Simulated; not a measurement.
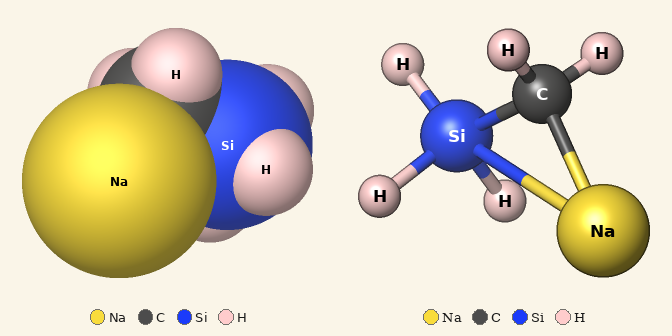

Both panels show the same species.

The computed structure is the end point of a PBE0-D4/def2-TZVP optimisation. No frequency run is at hand to confirm it as a minimum.

Describe the molecule.

The molecule is CH₅NaSi. The point group is Cs. Coordination, clear cases only: 1 C tetrahedral.

Run time: a run of the PBE0-D4/def2-TZVP calculation behind this (8 atoms in its input) took 22 s on 2 threads of Arm Neoverse V2. The host was shared with other jobs. The program was a development build.
